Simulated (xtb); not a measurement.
MoN₂H₄O₂: frequency calculation (part 1 of 2)

- system: MoN₂H₄O₂, SMILES [NH]=[Mo](=[NH])([OH])[OH]
- method: GFN2-xTB (xtb 6.7.1)

The geometry was optimised with GFN2-xTB.

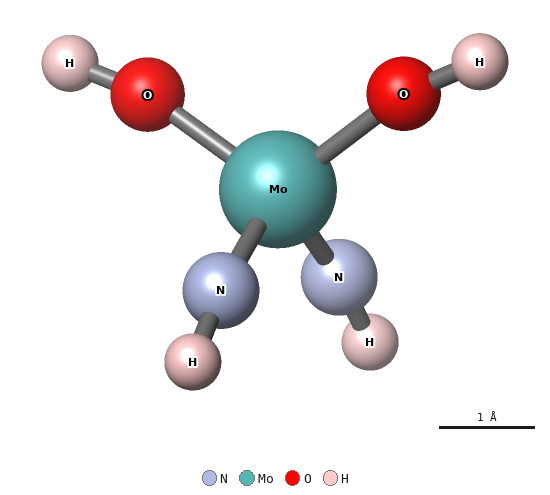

*The input geometry (ball-and-stick view, seen at a tilt). Sticks mark near contacts.*

The input (coord)
```
$coord
     -1.214999411828      0.172361919827     -2.946990096831  n
     -0.084262887897     -0.038361440330      0.125572300981  mo
      3.102155508924      0.738788428422      0.202843202217  n
     -0.443499824188     -3.254864277055      1.194930520385  o
     -1.794994153998      2.177928255892      2.070213866789  o
     -1.551030511309      0.384200218398     -4.815267829943  h
      4.923908184847      1.232951810012     -0.089006100470  h
     -0.386562376053     -5.053278835339      1.425118059625  h
     -2.550695631236      3.640255022912      2.832567179985  h
$end
```

File .CHRG
```
0
```

File .UHF
```
0
```

File input.inp
```
$symmetry
   desy=0.01
$end
```

Launched with:
```bash
xtb coord -I input.inp --hess | tee coord.out
```

Log
```
* xtb version 6.7.1
   ID    Z sym.   atoms
    1    7 n      1, 3
    2   42 mo     2
    3    8 o      4, 5
    4    1 h      6-9

           -------------------------------------------------
          |                Calculation Setup                |
           -------------------------------------------------

          program call               : xtb coord -I input.inp --hess
          coordinate file            : coord
          omp threads                :                     1

           -------------------------------------------------
          |                 G F N 2 - x T B                 |
           -------------------------------------------------

      * Hamiltonian:
        H0-scaling (s, p, d)           1.850000    2.230000    2.230000
        zeta-weighting                 0.500000
      * Dispersion:
        s8                             2.700000
        a1                             0.520000
        a2                             5.000000
        s9                             5.000000
      * Repulsion:
        kExp                           1.500000    1.000000
        rExp                           1.000000
      * Coulomb:
        alpha                          2.000000
        third order                    shell-resolved
        anisotropic                    true
        a3                             3.000000
        a5                             4.000000
        cn-shift                       1.200000
        cn-exp                         4.000000
        max-rad                        5.000000

          ...................................................
          :                      SETUP                      :
          :.................................................:
          :  # basis functions                  30          :
          :  # atomic orbitals                  29          :
          :  # shells                           15          :
          :  # electrons                        32          :
          :  max. iterations                   250          :
          :  Hamiltonian                  GFN2-xTB          :
          :  restarted?                      false          :
          :  GBSA solvation                  false          :
          :  PC potential                    false          :
          :  electronic temp.          300.0000000     K    :
          :  accuracy                    1.0000000          :
          :  -> integral cutoff          0.2500000E+02      :
          :  -> integral neglect         0.1000000E-07      :
          :  -> SCF convergence          0.1000000E-05 Eh   :
          :  -> wf. convergence          0.1000000E-03 e    :
          :  Broyden damping             0.4000000          :
          :  net charge                          0          :
          :  unpaired electrons                  0          :
          ...................................................

 iter      E             dE          RMSdq      gap      omega  full diag
   1    -16.6608477 -0.166608E+02  0.233E+01    2.25       0.0  T
   2    -16.6204552  0.403925E-01  0.275E+01    8.03       1.0  T
   3    -17.9973272 -0.137687E+01  0.684E+00    5.11       1.0  T
   4    -18.2393019 -0.241975E+00  0.306E+00    3.95       1.0  T
   5    -18.2160778  0.232240E-01  0.251E+00    3.02       1.0  T
   6    -18.2517934 -0.357155E-01  0.729E-01    3.45       1.0  T
   7    -18.2521891 -0.395761E-03  0.203E-01    3.43       1.0  T
   8    -18.2522402 -0.510913E-04  0.105E-01    3.44       1.0  T
   9    -18.2522417 -0.148682E-05  0.106E-01    3.44       1.0  T
  10    -18.2522473 -0.556163E-05  0.175E-02    3.45       1.9  T
  11    -18.2522470  0.309168E-06  0.142E-02    3.46       2.4  T
  12    -18.2522477 -0.754227E-06  0.108E-02    3.46       3.1  T
  13    -18.2522480 -0.307680E-06  0.633E-03    3.45       5.3  T
  14    -18.2522480 -0.650310E-08  0.442E-03    3.45       7.5  T
  15    -18.2522481 -0.364650E-07  0.235E-04    3.45     142.1  T
  16    -18.2522481 -0.663860E-10  0.267E-04    3.45     124.7  T

   *** convergence criteria satisfied after 16 iterations ***

         #    Occupation            Energy/Eh            Energy/eV
      -------------------------------------------------------------
         1        2.0000           -0.7073523             -19.2480
       ...           ...                  ...                  ...
        10        2.0000           -0.4716645             -12.8346
        11        2.0000           -0.4502669             -12.2524
        12        2.0000           -0.4274204             -11.6307
        13        2.0000           -0.3795129             -10.3271
        14        2.0000           -0.3712202             -10.1014
        15        2.0000           -0.3599222              -9.7940
        16        2.0000           -0.3394149              -9.2360 (HOMO)
        17                         -0.2125206              -5.7830 (LUMO)
        18                         -0.1925474              -5.2395
        19                         -0.1476405              -4.0175
        20                         -0.1250515              -3.4028
        21                         -0.1103126              -3.0018
       ...                                ...                  ...
        29                          0.5327560              14.4970
      -------------------------------------------------------------
                  HL-Gap            0.1268944 Eh            3.4530 eV
             Fermi-level           -0.2759677 Eh           -7.5095 eV

 SCC (total)                   0 d,  0 h,  0 min,  0.012 sec
 SCC setup                      ...        0 min,  0.000 sec (  1.012%)
 Dispersion                     ...        0 min,  0.000 sec (  0.481%)
 classical contributions        ...        0 min,  0.000 sec (  0.187%)
 integral evaluation            ...        0 min,  0.002 sec ( 13.448%)
 iterations                     ...        0 min,  0.007 sec ( 57.844%)
 molecular gradient             ...        0 min,  0.003 sec ( 25.615%)
 printout                       ...        0 min,  0.000 sec (  1.259%)

         :::::::::::::::::::::::::::::::::::::::::::::::::::::
         ::                     SUMMARY                     ::
         :::::::::::::::::::::::::::::::::::::::::::::::::::::
         :: total energy             -18.107499414100 Eh    ::
         :: gradient norm              0.000108072222 Eh/a0 ::
         :: HOMO-LUMO gap              3.452971454276 eV    ::
         ::.................................................::
         :: SCC energy               -18.252238639950 Eh    ::
         :: -> isotropic ES            0.120950843045 Eh    ::
         :: -> anisotropic ES          0.011982353706 Eh    ::
         :: -> anisotropic XC          0.010954093969 Eh    ::
         :: -> dispersion             -0.005524375349 Eh    ::
         :: repulsion energy           0.144739225850 Eh    ::
         :: add. restraining           0.000000000000 Eh    ::
         :: total charge              -0.000000000000 e     ::
         :::::::::::::::::::::::::::::::::::::::::::::::::::::

           -------------------------------------------------
          |                Numerical Hessian                |
           -------------------------------------------------
step length          :   0.00500
SCC accuracy         :   0.30000
Hessian scale factor :   1.00000
frozen atoms in %    :   0.00000    0
RMS gradient         :   0.00011
estimated CPU  time      0.01 min

writing file <hessian>.

 projected vibrational frequencies (cm⁻¹)
eigval :       -0.00    -0.00    -0.00     0.00     0.00     0.00
eigval :      120.66   152.29   159.92   213.37   215.13   269.64
eigval :      276.63   410.05   414.15   461.77   530.07   542.57
eigval :      572.12   614.98   640.41   960.52  1008.44  3433.21
eigval :     3438.01  3597.44  3598.81
           -------------------------------------------------
          |                Property Printout                |
           -------------------------------------------------

    * Orbital Energies and Occupations

         #    Occupation            Energy/Eh            Energy/eV
      -------------------------------------------------------------
         1        2.0000           -0.7073525             -19.2480
       ...           ...                  ...                  ...
         4        2.0000           -0.5604811             -15.2515
         5        2.0000           -0.5565064             -15.1433
         6        2.0000           -0.5550261             -15.1030
         7        2.0000           -0.4986437             -13.5688
         8        2.0000           -0.4867410             -13.2449
         9        2.0000           -0.4809175             -13.0864
        10        2.0000           -0.4716647             -12.8346
        11        2.0000           -0.4502666             -12.2524
        12        2.0000           -0.4274200             -11.6307
        13        2.0000           -0.3795125             -10.3271
        14        2.0000           -0.3712196             -10.1014
        15        2.0000           -0.3599217              -9.7940
        16        2.0000           -0.3394142              -9.2359 (HOMO)
        17                         -0.2125208              -5.7830 (LUMO)
        18                         -0.1925475              -5.2395
        19                         -0.1476406              -4.0175
        20                         -0.1250518              -3.4028
        21                         -0.1103129              -3.0018
        22                         -0.0377893              -1.0283
        23                          0.0191243               0.5204
        24                          0.1038609               2.8262
        25                          0.1402892               3.8175
        26                          0.3052673               8.3067
        27                          0.4962813              13.5045
       ...                                ...                  ...
        29                          0.5327557              14.4970
      -------------------------------------------------------------
                  HL-Gap            0.1268933 Eh            3.4529 eV
             Fermi-level           -0.2759675 Eh           -7.5095 eV

     #   Z          covCN         q      C6AA      α(0)
     1   7 n        1.717    -0.490    33.943     8.617
     2  42 mo       3.321     0.888   348.926    44.942
     3   7 n        1.717    -0.490    33.944     8.617
     4   8 o        1.608    -0.472    22.323     6.377
     5   8 o        1.608    -0.472    22.324     6.377
     6   1 h        0.861     0.187     1.174     1.697
     7   1 h        0.861     0.187     1.174     1.697
     8   1 h        0.806     0.331     0.635     1.251
     9   1 h        0.806     0.331     0.635     1.252
```

The xtb run behind this (9 atoms in its input) took 0.49 s of wall time on one thread of Intel Xeon at 2.7 GHz. The host was shared with other jobs, which can slow a run.
